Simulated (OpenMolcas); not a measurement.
# Excited-state calculation of Ge2H6 (part 1 of 4)

System: Ge2H6, SMILES [GeH3][GeH3].
Method: CASPT2/ANO-S-VDZP (OpenMolcas 26.06).

The geometry comes from this level: PBE0-D4/def2-TZVP.

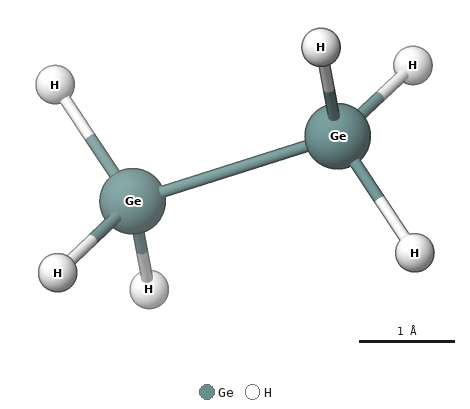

**Figure 1.** The structure (ball-and-stick view, seen at a tilt). Sticks mark near contacts. Bond lengths as drawn: Ge–Ge 2.42 Å and Ge–H 1.54 Å.

## Input
```
&gateway
xbas
Ge.ANO-S-VDZP
H.ANO-S-VDZP
End of Basis
zmat
Ge1
Ge2 1 2.420084
H3 1 1.537253 2 110.33301
H4 1 1.537267 3 108.59568 2 -121.04046
H5 1 1.537259 3 108.59615 4 -117.9175
H6 2 1.537262 1 110.33334 3 179.66722
H7 2 1.537261 6 108.59582 1 121.04032
H8 2 1.537257 7 108.59605 6 -117.9175
End of ZMAT
ricd
&seward
&rasscf
fileorb = $CurrDir/step2.RasOrb
spin = 1
nactel = 4 0 0
inactive = 33
ras2 = 5
ciroot = 3 3 1
orblisting = Nothing
&caspt2
multistate = all
ipea = 0
sig1 = 0.2
```

Hardware: 1 thread of AMD EPYC (Zen 3), 192 GiB of memory available, shared host.

Launched with:
```bash
export MOLCAS_MEM=1860
pymolcas step4.input > step4.log
```

## What the program printed
```
--- Start Module: gateway ---

                                              &GATEWAY

                       available to each process: 1.9 GB of memory, 1 thread

++    Symmetry information:
      ---------------------

                    Character Table for C1

                             E
                    a        1  x, y, xy, Rz, z, xz, Ry, yz, Rx, I
--

++    Basis set information:
      ----------------------

      Basis set label: GE.ANO-S...5S4P2D.

      Electronic valence basis set:
      ------------------
      Associated Effective Charge  32.000000 au
      Associated Actual Charge     32.000000 au
      Nuclear Model: Point charge

      Shell  nPrim  nBasis  Cartesian Spherical Contaminant
         s      17       5        X
         p      15       4        X
         d       9       2                 X

      Basis set label: H.ANO-S...2S1P.

      Electronic valence basis set:
      ------------------
      Associated Effective Charge   1.000000 au
      Associated Actual Charge      1.000000 au
      Nuclear Model: Point charge

      Shell  nPrim  nBasis  Cartesian Spherical Contaminant
         s       7       2        X
         p       3       1        X
--

++    Molecular structure info:
      -------------------------

                    ************************************************
                    **** Cartesian Coordinates / bohr, angstrom ****
                    ************************************************

     Center  Label                x              y              z                     x              y              z
        1      GE1              0.000000       0.000000       0.000000              0.000000       0.000000       0.000000
        2      GE2              0.000000       0.000000       4.573296              0.000000       0.000000       2.420084
        3      H3               2.723974       0.000000      -1.009413              1.441465       0.000000      -0.534158
        4      H4              -1.361978      -2.359080      -1.009388             -0.720728      -1.248371      -0.534145
        5      H5              -1.362013       2.359022      -1.009432             -0.720746       1.248341      -0.534168
        6      H6              -2.723938       0.015821       5.582731             -1.441446       0.008372       2.954254
        7      H7               1.375661       2.351122       5.582663              0.727968       1.244160       2.954218
        8      H8               1.348295      -2.366885       5.582727              0.713487      -1.252502       2.954252

                    ***************************************
                    *    InterNuclear Distances / bohr    *
                    ***************************************

               1 GE1           2 GE2           3 H3            4 H4            5 H5            6 H6
    1 GE1      0.000000
    2 GE2      4.573296        0.000000
    3 H3       2.904987        6.211817        0.000000
    4 H4       2.905014        6.211811        4.718078        0.000000
    5 H5       2.904998        6.211837        4.718080        4.718101        0.000000
    6 H6       6.211841        2.905004        8.551980        7.138005        7.127555        0.000000
    7 H7       6.211791        2.905002        7.127495        8.551947        7.137972        4.718087
    8 H8       6.211834        2.904995        7.137993        7.127525        8.551989        4.718090

               7 H7            8 H8
    7 H7       0.000000
    8 H8       4.718086        0.000000

                    *******************************************
                    *    InterNuclear Distances / angstrom    *
                    *******************************************

               1 GE1           2 GE2           3 H3            4 H4            5 H5            6 H6
    1 GE1      0.000000
    2 GE2      2.420084        0.000000
    3 H3       1.537253        3.287152        0.000000
    4 H4       1.537267        3.287149        2.496699        0.000000
    5 H5       1.537259        3.287162        2.496700        2.496712        0.000000
    6 H6       3.287165        1.537262        4.525513        3.777270        3.771740        0.000000
    7 H7       3.287138        1.537261        3.771708        4.525495        3.777252        2.496704
    8 H8       3.287161        1.537257        3.777263        3.771724        4.525518        2.496706

               7 H7            8 H8
    7 H7       0.000000
    8 H8       2.496704        0.000000

                    **************************************
                    *    Valence Bond Angles / degree    *
                    **************************************
                          Atom centers                 Phi
                      3 H3       1 GE1      4 H4       108.60
                      3 H3       1 GE1      5 H5       108.60
                      4 H4       1 GE1      5 H5       108.60
                      6 H6       2 GE2      7 H7       108.60
                      6 H6       2 GE2      8 H8       108.60
                      7 H7       2 GE2      8 H8       108.60
--

            Nuclear Potential Energy            323.37397108 au

--- Stop Module: gateway /rc=_RC_ALL_IS_WELL_ ---
--- Module gateway spent 1 second ---

--- Start Module: seward ---

                                              &SEWARD

                       available to each process: 1.9 GB of memory, 1 thread

               SEWARD will generate:
                  Multipole Moment integrals up to order  2
                  Kinetic Energy integrals
                  Nuclear Attraction integrals (point charge)
                  One-Electron Hamiltonian integrals
                  Velocity integrals
                  Orbital angular momentum around (  0.0000  -0.0000   2.2866 )
                  Velocity quadrupole around (  0.0000  -0.0000   2.2866 )
                  RI decomposed two-electron repulsion integrals stored Cholesky style
                   - acCD auxiliary basis
                   - CD Threshold:   1.00E-04

                   Integrals are discarded if absolute value <: 1.00E-14
                   Integral cutoff threshold is set to       <: 1.00E-16

            Nuclear Potential Energy            323.37397108 au

      Basis set specifications :
      Symmetry species         a
      Basis functions           84

--- Stop Module: seward /rc=_RC_ALL_IS_WELL_ ---
--- Module seward spent 2 seconds ---

--- Start Module: rasscf ---

                                              &RASSCF

                       available to each process: 1.9 GB of memory, 1 thread

      Header of the ONEINT file:
      --------------------------

      OrdInt status: non-squared

      Cartesian coordinates in angstrom:
      -----------------------------------------------------
      No.  Label        X            Y            Z
      -----------------------------------------------------
       1   GE1        0.00000000   0.00000000   0.00000000
       2   GE2        0.00000000   0.00000000   2.42008400
       3   H3         1.44146507   0.00000000  -0.53415844
       4   H4        -0.72072765  -1.24837116  -0.53414504
       5   H5        -0.72074635   1.24834050  -0.53416845
       6   H6        -1.44144612   0.00837217   2.95425387
       7   H7         0.72796843   1.24415999   2.95421813
       8   H8         0.71348697  -1.25250159   2.95425176
      -----------------------------------------------------
      Nuclear repulsion energy =  323.37397108

++    Wave function specifications:
      -----------------------------

      Number of closed shell electrons          66
      Number of electrons in active shells       4
      Max number of holes in RAS1 space          0
      Max nr of electrons in RAS3 space          0
      Number of inactive orbitals               33
      Number of active orbitals                  5
      Number of secondary orbitals              46
      Spin quantum number                      0.0
      State symmetry                             1
--

++    Orbital specifications:
      -----------------------

      Symmetry species                           1
                                                 a
      Frozen orbitals                            0
      Inactive orbitals                         33
      Active orbitals                            5
      RAS1 orbitals                              0
      RAS2 orbitals                              5
      RAS3 orbitals                              0
      Secondary orbitals                        46
      Deleted orbitals                           0
      Number of basis functions                 84
--

++    CI expansion specifications:
      ----------------------------

      Number of CSFs                            50
      Number of spin combinations               55
      Number of determinants                   100
      Number of root(s) required                 3
      Root chosen for geometry opt.              3
      CI roots used                              1     2     3
      weights                                0.333 0.333 0.333
      highest root included in the CI            3
      max. size of the explicit Hamiltonian     50
--

++    Optimization specifications:
      ----------------------------

      RASSCF algorithm: LK RI/DF
      Maximum number of macro iterations       200
      Maximum number of SX iterations          100
      Threshold for RASSCF energy            1.000E-08
      Threshold for max MO rotation          1.000E-01
      Threshold for max BLB element          1.000E-04
      Level shift parameter                  5.000E-01
      Make Quasi-Newton update
--

      The MO-coefficients are taken from the file:
      step2.RasOrb
      Title: RASSCF average (pseudo-natural) orbitals

      Total molecular charge    0.00

      ************************************************************************************************************************
      *                                            Wave function control section                                             *
      ************************************************************************************************************************

                                         RASSCF iterations: Energy and convergence statistics
                                         ----------------------------------------------------

          iter iter root      energy       change     param      element    value   shift minimum  type update hh:mm:ss
 Nr of preliminary CI iterations:   1
      Total energies have been shifted. Add                -4000.00 au
        1   1    5    0  -154.04827883    0.00E+00   9.31E-05   33  39 1 -2.10E-05   0.27   0.00    SX    NO    0:00:00
        2   1    4    0  -154.04827884   -1.00E-08*  6.28E-05   36  48 1  1.46E-05   0.27   0.00    SX    NO    0:00:00
        3   1    4    0  -154.04827884   -3.81E-09   4.25E-05   36  48 1  1.04E-05   0.27   0.00    SX    NO    0:00:00
        4   1    4    0  -154.04827884   -1.93E-09   2.91E-05   36  48 1  7.57E-06   0.27   0.00    SX    NO    0:00:00
      Convergence after  4 iterations
        5   1    4    0  -154.04827884   -1.06E-09   2.91E-05   36  46 1 -5.82E-06   0.27   0.00    SX    NO    0:00:00

      ************************************************************************************************************************
                                                      Wave function printout:
                       occupation of active orbitals, and spin coupling of open shells (u,d: Spin up or down)
      ************************************************************************************************************************

      Note: transformation to natural orbitals
      has been made, which may change the order of the CSFs.

      printout of CI-coefficients larger than  0.05 for root  1
      energy=   -4154.282206
      conf/sym  11111     Coeff  Weight
             1  22000  -0.98942 0.97895
             3  2u0d0  -0.05128 0.00263
            10  20020   0.05160 0.00266
            18  ud0ud  -0.08638 0.00746

      printout of CI-coefficients larger than  0.05 for root  2
      energy=   -4153.947172
      conf/sym  11111     Coeff  Weight
             2  2ud00   0.98291 0.96611
            17  udu0d   0.09207 0.00848
            21  02ud0  -0.09086 0.00826
            27  uud0d  -0.06948 0.00483
            32  u0dud   0.05746 0.00330

      printout of CI-coefficients larger than  0.05 for root  3
      energy=   -4153.915458
      conf/sym  11111     Coeff  Weight
             5  u2d00  -0.97466 0.94996
             8  20200   0.08558 0.00732
            11  20u0d  -0.09801 0.00961
            15  udud0   0.12867 0.01656
            23  02u0d  -0.06108 0.00373
            26  uudd0   0.05722 0.00327
            30  u0d20  -0.05724 0.00328
            40  0udud   0.05656 0.00320

      Natural orbitals and occupation numbers for root  1
      sym 1:   1.983220   1.982548   0.000694   0.018052   0.015487

      Natural orbitals and occupation numbers for root  2
      sym 1:   1.956909   1.006451   0.998600   0.016436   0.021604

      Natural orbitals and occupation numbers for root  3
      sym 1:   1.024306   1.933453   0.997207   0.030425   0.014608

      ************************************************************************************************************************
      *                                                    Final results                                                     *
      ************************************************************************************************************************

++    Final optimization conditions:
      ------------------------------

      Average CI energy                           -4154.04827884
      RASSCF energy for state  3                  -4153.91545833
      Super-CI energy                                -0.00000000
      RASSCF energy change                           -0.00000000
      Max change in MO coefficients               2.584E-05
      Max non-diagonal density matrix element     2.907E-05
      Maximum BLB matrix element                 -5.823E-06
      (orbital pair  36,  46 in symmetry   1)
      Norm of electronic gradient            5.055E-02
--

      Final state energy(ies):
      ------------------------

::    RASSCF root number  1 Total energy:  -4154.28220646
::    RASSCF root number  2 Total energy:  -4153.94717174
::    RASSCF root number  3 Total energy:  -4153.91545833
      Von Neumann Entropy (Root   1) =  0.14418

      Mulliken population analysis for root number:  1
      -----------------------------------------------

++    Molecular charges:
      ------------------

      Mulliken charges per centre
      ---------------------------

                GE1     GE2     H3      H4      H5      H6      H7      H8
      Total   31.7165 31.7165  1.1014  1.0908  1.0912  1.0908  1.1014  1.0912

      N-E      0.2835  0.2835 -0.1014 -0.0908 -0.0912 -0.0908 -0.1014 -0.0912

      Total electronic charge=   70.000000

      Total            charge=   -0.000000
--

      Expectation values of various properties for root number:  1
      -----------------------------------------------------------

++    Molecular properties:
      ---------------------

      Charge (e):
                      =   -0.0000
      Dipole Moment (debye):
      Origin of the operator (angstrom)=    0.0000   -0.0000    1.2100
                   X= -3.6045E-01               Y= -2.0671E-01               Z=  1.9881E-06           Total=  4.1551E-01
      Quadrupole Moment (debye*angstrom):
      Origin of the operator (angstrom)=    0.0000   -0.0000    1.2100
                  XX= -3.9649E+01              XY= -4.0108E-02              XZ=  1.7044E-01              YY= -3.9603E+01
                  YZ= -2.9742E-01              ZZ= -3.9482E+01
      In traceless form (debye*angstrom)
                  XX= -1.0708E-01              XY= -6.0162E-02              XZ=  2.5567E-01              YY= -3.6761E-02
                  YZ= -4.4613E-01              ZZ=  1.4384E-01
--

      LoProp population analysis for root number:  1
      -----------------------------------------------

++    LoProp analysis:
      ----------------

++    Static properties:
      ------------------

      LoProp Charges per center

                   GE1      GE2      H3       H4       H5       H6       H7       H8
      Nuclear     32.0000  32.0000   1.0000   1.0000   1.0000   1.0000   1.0000   1.0000
      Electronic -31.7621 -31.7621  -1.0859  -1.0763  -1.0757  -1.0763  -1.0859  -1.0757

      Total        0.2379   0.2379  -0.0859  -0.0763  -0.0757  -0.0763  -0.0859  -0.0757
--

      Natural Bond Order analysis for root number:  1
```

The OpenMolcas run behind this (8 atoms in its input) took 13 s of wall time on one thread of AMD EPYC 7R43 (Zen 3). The machine was shared with other jobs.
